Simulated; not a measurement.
## Wannier-function calculation, with input and output: MgO

System: MgO (Pm-3m, 2 atoms in the cell).
Method: DFT, PBE, plane waves, PAW.

The structure was built on a prototype by a generator. The geometry comes from this level: r2SCAN.

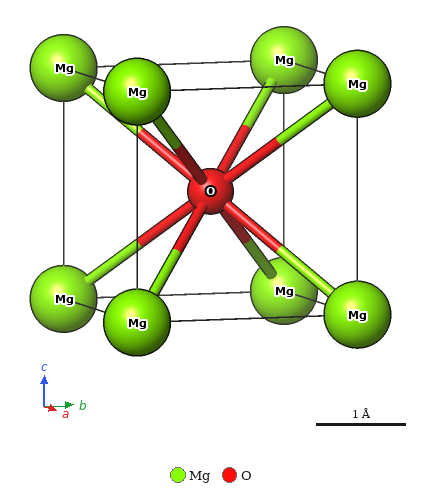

Fig. 1: The structure (ball-and-stick view of the cell of the calculation, seen slightly off an axis). An atom can appear more than once, as a periodic image. Near neighbours in the periodic cell (some may lie outside the picture): Mg has 8 O at 2.27 Å; O has 8 Mg at 2.27 Å.

Input file
```yaml
crystal:
  lattice:
    - [2.6233491285, 0.0, 0.0]
    - [0.0, 2.6233491285, 0.0]
    - [0.0, 0.0, 2.6233491285]
  atoms:
    - { symbol: Mg, position: [0.0, 0.0, 0.0] }
    - { symbol: O, position: [0.5, 0.5, 0.5] }
kpoints:
  mp_grid: { grid: [8, 8, 8] }
  band_path:
    path:
      - [[0.0, 0.0, 0.0], [3.828453437995e-51, 0.5, 6.082185470709e-69], [0.5, 0.5, 2.447164356259e-35], [0.0, 0.0, 0.0], [0.5, 0.5, 0.5], [3.828453437995e-51, 0.5, 6.082185470709e-69]]
      - [[0.5, 0.5, 0.5], [0.5, 0.5, 2.447164356259e-35]]
    npoints: 10
hamiltonian:
  xc: pbe
scf:
  occupations: { method: fixed }
  n_extra_bands: 6
output:
  forces: false
  stress: false
  eigenvalues: true
  wannier:
    kmesh: [6, 6, 6]
    projections: [{ species: Si, l: p }]
    minimise: true
    write_hr: true
    conv_tol: 1.0e-08
    max_iter: 1000
```

Hardware: 4 threads of Arm Neoverse V2, 24 GiB of memory available, shared host.

Run as:
```bash
dft run input.yaml --threads 4 --pin off --max-ram 3686MiB --backend cpu --events-out ev --progress --plain --runs-dir out
```

The program's output
```
Error: inconsistent input (output.wannier.projections[].species, crystal.atoms): output.wannier: Si is not a species of this cell
```

Outcome

```csv
quantity,value
outcome,refused by the program
space group (tolerance 0.01 Å),Pm-3m (221)
```

What went wrong

Some settings of this run were drawn to be unusual or wrong. The program refused the input: “inconsistent input (output.wannier.projections[].species, crystal.atoms): output.wannier: Si is not a species of this cell”

The run behind this (2 atoms in its input) lasted 0.04 s of wall time on 4 threads of Arm Neoverse V2. The machine was shared, and the program was a development build.
